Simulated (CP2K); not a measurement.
**B2HBrF2 (SMILES FB(F)BBr): GFN0-xTB**

Wanted: the energy of B2HBrF2. 

Program for the calculation: CP2K 2026.2.

2 further runs of the same task are left out: 2 set aside as unsound or not needed.

## (1) The molecule

B2HBrF2 has 6 atoms, charge 0, and is taken as a singlet. SMILES: `FB(F)BBr`. The coordinates come from a GFN2-xTB relaxation.

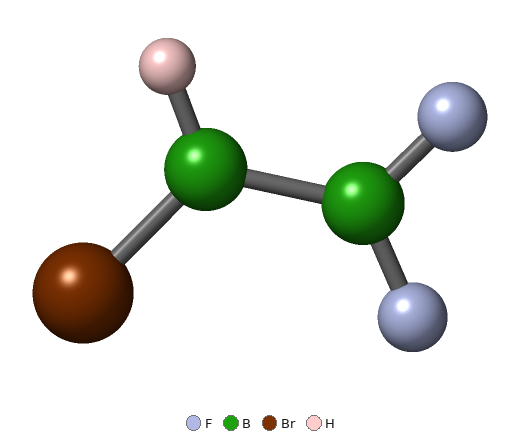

The structure, seen from a chosen angle (fluorine light blue, boron green, bromine brown, hydrogen pink).

## (2) The energy at GFN0-xTB

calc.inp reads:

```
&GLOBAL
 PROJECT calc
 RUN_TYPE ENERGY
 PRINT_LEVEL MEDIUM
&END GLOBAL

&FORCE_EVAL
 METHOD Quickstep
 &DFT
  CHARGE 0
  MULTIPLICITY 1
  &QS
   METHOD XTB
   EPS_DEFAULT 1.0E-10
   &XTB
    GFN_TYPE 0
    CHECK_ATOMIC_CHARGES F
   &END XTB
  &END QS
  # no periodic images
  &POISSON
   PERIODIC NONE
   POISSON_SOLVER ANALYTIC
  &END POISSON
  # SCF settings
  &SCF
   SCF_GUESS ATOMIC
   EPS_SCF 1.0E-06
   MAX_SCF 150
   ADDED_MOS 4
   &DIAGONALIZATION
    ALGORITHM STANDARD
   &END DIAGONALIZATION
   &MIXING
    METHOD DIRECT_P_MIXING
    ALPHA 0.4
   &END MIXING
  &END SCF
  # extra output
  &PRINT
   &MOMENTS
    PERIODIC F
    REFERENCE COM
    MAX_MOMENT 1
   &END MOMENTS
   &MO ON
    ENERGIES T
    OCCUPATION_NUMBERS T
    NDIGITS 6
    &EACH
     QS_SCF 0
    &END EACH
    ADD_LAST NUMERIC
   &END MO
   &HIRSHFELD OFF
   &END HIRSHFELD
  &END PRINT
 &END DFT
 &SUBSYS
  &CELL
   ABC [angstrom] 12.6 13.8 11.3
   PERIODIC NONE
  &END CELL
  &COORD
   F      0.829310    -1.765240     0.410080
   B     -0.087690    -0.818810     0.287460
   F     -1.277180    -1.244150     0.677500
   B      0.254900     0.733800    -0.295970
   Br    -1.054270     2.036470    -0.456170
   H      1.334930     1.057930    -0.622900
  &END COORD
  &TOPOLOGY
   &CENTER_COORDINATES
   &END CENTER_COORDINATES
  &END TOPOLOGY
 &END SUBSYS
&END FORCE_EVAL
```

Run with:

```sh
$ OMP_NUM_THREADS=1 cp2k.psmp -i calc.inp -o calc.out
```

Standard output:

```text
CP2K| version string:                                       CP2K version 2026.2
 CP2K| Input file name                                                  calc.inp

 GLOBAL| Basis set file name                                           BASIS_SET
 GLOBAL| Potential file name                                           POTENTIAL
 GLOBAL| Coordinate file name                                      __STD_INPUT__
 GLOBAL| Method name                                                        CP2K
 GLOBAL| Project name                                                       calc
 GLOBAL| Run type                                                         ENERGY
 GLOBAL| FFT library                                                       FFTW3
 GLOBAL| Diagonalization library                                       ScaLAPACK
 GLOBAL| Global print level                                               MEDIUM
 GLOBAL| Total number of message passing processes                             1
 GLOBAL| Number of threads for this process                                    1
 GLOBAL| CPU model name                          AMD EPYC 7R43 64-Core Processor

 CELL| Volume [angstrom^3]:                                          1964.844000
 CELL| Vector a [angstrom]:      12.600     0.000     0.000   |a| =    12.600000
 CELL| Vector b [angstrom]:       0.000    13.800     0.000   |b| =    13.800000
 CELL| Vector c [angstrom]:       0.000     0.000    11.300   |c| =    11.300000
 CELL| Angle (b,c), alpha [degree]:                                    90.000000
 CELL| Angle (a,c), beta  [degree]:                                    90.000000
 CELL| Angle (a,b), gamma [degree]:                                    90.000000
 CELL| Numerically orthorhombic:                                             YES
 CELL| Periodicity                                                          NONE

 GENERATE|  Preliminary Number of Bonds generated:                             0
 GENERATE|  Achieved consistency in connectivity generation.

 xTB| Parameter file                                             xTB0_parameters
 xTB| Basis expansion STO-NG                                                   6
 xTB| Basis expansion STO-NG for Hydrogen                                      4
 xTB| Repulsive pair potential accuracy                               0.1000E-09
 xTB| Repulsive enhancement factor                                     -0.090000
 xTB| Halogen interaction potential                                            T
 xTB| Halogen interaction potential cutoff radius                         20.000
 xTB| Nonbonded interactions                                                   F
 xTB| vdW potential type:                                                  DFTD4
 xTB| D4 Dispersion: Parameter                                         dftd3.dat
 xTB| Huckel constants ks kp kd                        2.000     2.487     2.270
 xTB| Huckel constants ksp k2sh                                  2.243     1.124
 xTB| Mataga-Nishimoto exponent                                            2.000
 xTB| Repulsion potential exponent                                         1.500
 xTB| Coordination number scaling kcn(s) kcn(p) kc     0.006    -0.003    -0.005
 xTB| Electronegativity scaling                                            0.000
 xTB| Halogen potential scaling kxr kx2                          1.300     0.440
 xTB| SCC mixer:                                                       NONE
 xTB| tblite accuracy:                                                 1.000E+00
 xTB| tblite SCC mixer damping:                                            0.400
 xTB| tblite SCC mixer iterations:                                           250
 xTB| tblite SCC mixer memory:                                               250
 xTB| tblite SCC mixer solver:                                         GVD
 xTB| tblite SCC mixer omega0:                                         1.000E-02
 xTB| tblite SCC mixer min weight:                                     1.000E+00
 xTB| tblite SCC mixer max weight:                                     1.000E+05
 xTB| tblite SCC mixer weight factor:                                  1.000E-02

 vdW POTENTIAL|                                                   Pair Potential
 vdW POTENTIAL|          DFT-D4(Version 4.0)
 vdW POTENTIAL|          see
 vdW POTENTIAL|          E. Caldeweyher et al, PCCP 22: 8499 (2020)
 vdW POTENTIAL|          E. Caldeweyher et al, JCP 150: 154122 (2019)
 vdW POTENTIAL|          E. Caldeweyher et al, JCP 147: 034112 (2017)

 ATOMIC KIND INFORMATION

  1. Atomic kind: F                                     Number of atoms:       2

     Orbital Basis Set                                           Fluorine_STO-6G

       Number of orbital shell sets:                                           2
       Number of orbital shells:                                               2
       Number of primitive Cartesian functions:                               12
       Number of Cartesian basis functions:                                    4
       Number of spherical basis functions:                                    4
       Norm type:                                                              2

     AE Potential information for                                       Fluorine
       Gaussian exponent of the core charge distribution:               3.858025
       Electronic configuration (s p d ...):                       2   5   0   0

  2. Atomic kind: B                                     Number of atoms:       2

     Orbital Basis Set                                              Boron_STO-6G

       Number of orbital shell sets:                                           2
       Number of orbital shells:                                               2
       Number of primitive Cartesian functions:                               12
       Number of Cartesian basis functions:                                    4
       Number of spherical basis functions:                                    4
       Norm type:                                                              2

     AE Potential information for                                          Boron
       Gaussian exponent of the core charge distribution:               2.974420
       Electronic configuration (s p d ...):                       2   1   0   0

  3. Atomic kind: Br                                    Number of atoms:       1

     Orbital Basis Set                                            Bromine_STO-6G

       Number of orbital shell sets:                                           3
       Number of orbital shells:                                               3
       Number of primitive Cartesian functions:                               18
       Number of Cartesian basis functions:                                   10
       Number of spherical basis functions:                                    9
       Norm type:                                                              2

     AE Potential information for                                        Bromine
       Gaussian exponent of the core charge distribution:               1.538935
       Electronic configuration (s p d ...):                       2   5   0   0

  4. Atomic kind: H                                     Number of atoms:       1

     Orbital Basis Set                                           Hydrogen_STO-4G

       Number of orbital shell sets:                                           2
       Number of orbital shells:                                               2
       Number of primitive Cartesian functions:                               16
       Number of Cartesian basis functions:                                    2
       Number of spherical basis functions:                                    2
       Norm type:                                                              2

     AE Potential information for                                       Hydrogen
       Gaussian exponent of the core charge distribution:              12.500000
       Electronic configuration (s p d ...):                       1   0   0   0

 MOLECULE KIND INFORMATION

 All atoms are their own molecule, skipping detailed information

 TOTAL NUMBERS AND MAXIMUM NUMBERS

  Total number of            - Atomic kinds:                                   4
                             - Atoms:                                          6
                             - Shell sets:                                    13
                             - Shells:                                        13
                             - Primitive Cartesian functions:                 82
                             - Cartesian basis functions:                     28
                             - Spherical basis functions:                     27

  Maximum angular momentum of the orbital basis functions:                     2

 MODULE QUICKSTEP: ATOMIC COORDINATES IN ANGSTROM

   Atom Kind Element         X             Y             Z       Z(eff)     Mass
      1    1 F     9      7.100435      4.999145      6.032780   7.0000  18.9984
      2    2 B     5      6.183435      5.945575      5.910160   3.0000  10.8110
      3    1 F     9      4.993945      5.520235      6.300200   7.0000  18.9984
      4    2 B     5      6.526025      7.498185      5.326730   3.0000  10.8110
      5    3 Br   35      5.216855      8.800855      5.166530   7.0000  79.9040
      6    4 H     1      7.606055      7.822315      4.999800   1.0000   1.0079

                        added MOs                                         4    0
                        --------------------------------------------------------
                        No outer SCF

 PW_GRID| Information for grid number                                          1
 PW_GRID| Cutoff [a.u.]                                                      1.0
 PW_GRID| spherical cutoff:                                                   NO
 PW_GRID|   Bounds   1             -6       5                Points:          12
 PW_GRID|   Bounds   2             -6       5                Points:          12
 PW_GRID|   Bounds   3             -4       4                Points:           9
 PW_GRID| Volume element (a.u.^3)   10.23         Volume (a.u.^3)     13259.4247
 PW_GRID| Grid span                                                    FULLSPACE

 POISSON| Solver                                                        ANALYTIC
 POISSON| Periodicity                                                       NONE

 EEQ| Molecular solver time[s]                                             0.000

 Extrapolation method: initial_guess

 Number of electrons:                                                         28
 Number of occupied orbitals:                                                 14
 Number of molecular orbitals:                                                18

 Number of orbital functions:                                                 27
 Number of independent orbital functions:                                     27

 MO| EIGENVALUES AND OCCUPATION NUMBERS
 MO|
 MO|  Index      Eigenvalue [a.u.]        Eigenvalue [eV]             Occupation
 MO|      1              -0.827802             -22.525642               2.000000
 MO|      2              -0.809415             -22.025308               2.000000
 MO|      3              -0.731864             -19.915034               2.000000
 MO|      4              -0.527873             -14.364164               2.000000
 MO|      5              -0.484652             -13.188040               2.000000
 MO|      6              -0.465634             -12.670545               2.000000
 MO|      7              -0.459417             -12.501372               2.000000
 MO|      8              -0.458148             -12.466829               2.000000
 MO|      9              -0.454352             -12.363555               2.000000
 MO|     10              -0.440967             -11.999316               2.000000
 MO|     11              -0.435810             -11.858997               2.000000
 MO|     12              -0.434145             -11.813700               2.000000
 MO|     13              -0.429063             -11.675403               2.000000
 MO|     14              -0.388933             -10.583416               2.000000
 MO|     15              -0.284591              -7.744103               0.000000
 MO|     16              -0.182399              -4.963326               0.000000
 MO|     17              -0.164495              -4.476149               0.000000
 MO|     18              -0.098855              -2.689983               0.000000
 MO| Sum:                                                              28.000000
 MO| E(Fermi):           -0.388933 a.u.        -10.583416 eV
 MO| Band gap:            0.104343 a.u.          2.839313 eV

 Diagonalization                       Time:      0.00            -14.6664469580
  Core Hamiltonian energy:                                    -14.69615235733690
  Repulsive potential energy:                                   0.07497438488804
  SRB Correction energy:                                       -0.01879954911040
  Charge equilibration energy:                                 -0.04405065598800
  Dispersion energy:                                           -0.00121832959568

  Total energy:                                               -14.66644695803254

 MULLIKEN POPULATION ANALYSIS

  # Atom   Element   Kind        Atomic population                    Net charge
       1     F          1                 7.352059                     -0.352059
       3     F          1                 7.349538                     -0.349538
       2     B          2                 2.326585                      0.673415
       4     B          2                 2.345621                      0.654379
       5     Br         3                 7.336604                     -0.336604
       6     H          4                 1.289593                     -0.289593
 # Total charge                          28.000000                      0.000000

 TB_DIPOLE| Dipole type                                             non-periodic
 TB_DIPOLE| Ref. Point [Bohr]      10.64590595      14.20413319      10.40338742
 TB_DIPOLE| Moment [a.u.]           0.43556463      -0.01270702      -0.08946748
 TB_DIPOLE| Moment [Debye]          1.10709476      -0.03229803      -0.22740363
 TB_DIPOLE| Derivative [a.u.]       0.00000000       0.00000000       0.00000000

 MO| EIGENVALUES AND OCCUPATION NUMBERS
 MO|
 MO|  Index      Eigenvalue [a.u.]        Eigenvalue [eV]             Occupation
 MO|      1              -0.827802             -22.525642               2.000000
 MO|      2              -0.809415             -22.025308               2.000000
 MO|      3              -0.731864             -19.915034               2.000000
 MO|      4              -0.527873             -14.364164               2.000000
 MO|      5              -0.484652             -13.188040               2.000000
 MO|      6              -0.465634             -12.670545               2.000000
 MO|      7              -0.459417             -12.501372               2.000000
 MO|      8              -0.458148             -12.466829               2.000000
 MO|      9              -0.454352             -12.363555               2.000000
 MO|     10              -0.440967             -11.999316               2.000000
 MO|     11              -0.435810             -11.858997               2.000000
 MO|     12              -0.434145             -11.813700               2.000000
 MO|     13              -0.429063             -11.675403               2.000000
 MO|     14              -0.388933             -10.583416               2.000000
 MO|     15              -0.284591              -7.744103               0.000000
 MO|     16              -0.182399              -4.963326               0.000000
 MO|     17              -0.164495              -4.476149               0.000000
 MO|     18              -0.098855              -2.689983               0.000000
 MO| Sum:                                                              28.000000
 MO| E(Fermi):           -0.388933 a.u.        -10.583416 eV
 MO| Band gap:            0.104343 a.u.          2.839313 eV

 ENERGY| Total FORCE_EVAL ( QS ) energy [hartree]            -14.666446958032541

 MEMORY| Estimated peak process memory [MiB]                                 189

 -------------------------------------------------------------------------------
 ----                             MULTIGRID INFO                            ----
 -------------------------------------------------------------------------------
 total grid count     :          3422              cutoff [a.u.]            1.00

 -------------------------------------------------------------------------------
 -                                                                             -
 -                                T I M I N G                                  -
 -                                                                             -
 -------------------------------------------------------------------------------
 SUBROUTINE                       CALLS  ASD         SELF TIME        TOTAL TIME
                                MAXIMUM       AVERAGE  MAXIMUM  AVERAGE  MAXIMUM
 CP2K                                 1  1.0    0.005    0.005    0.025    0.025
 qs_init_subsys                       1  2.0    0.002    0.002    0.012    0.012
 qs_energies                          1  2.0    0.000    0.000    0.007    0.007
 parser_read_line                  1083  3.0    0.000    0.000    0.004    0.004
 parser_read_line_low                 4  4.0    0.004    0.004    0.004    0.004
 qs_env_setup                         1  3.0    0.000    0.000    0.003    0.003
 init_scf_run                         1  3.0    0.000    0.000    0.003    0.003
 qs_env_rebuild_pw_env                2  3.5    0.000    0.000    0.002    0.002
 pw_env_rebuild                       1  5.0    0.000    0.000    0.002    0.002
 scf_env_initial_rho_setup            1  4.0    0.000    0.000    0.002    0.002
 calculate_first_density_matrix       1  5.0    0.000    0.000    0.002    0.002
 scf_c_write_parameters               1  3.0    0.002    0.002    0.002    0.002
 compute_max_radius                   1  6.0    0.002    0.002    0.002    0.002
 calculate_dm_sparse                  2  5.5    0.000    0.000    0.002    0.002
 cp_dbcsr_plus_fm_fm_t                2  6.5    0.000    0.000    0.002    0.002
 -------------------------------------------------------------------------------

 -------------------------------------------------------------------------------
```

Run time: 1.1 s. Hardware: 1 thread of AMD EPYC 7R43 (Zen 3), shared host; peak memory 0.18 GiB.

## (3) Results

Level: GFN0-xTB.

| quantity | value |
| --- | --- |
| total energy | -14.66645 Eh |
| dipole moment (from atomic charges alone) | 1.13 D |
| HOMO energy | -10.58 eV |
| LUMO energy | -7.74 eV |
| HOMO–LUMO gap | 2.84 eV |
| dispersion energy | -3.20 kJ/mol |

**Reading.** The dipole comes from point charges on the atoms alone, without atomic dipoles, so it is partial.
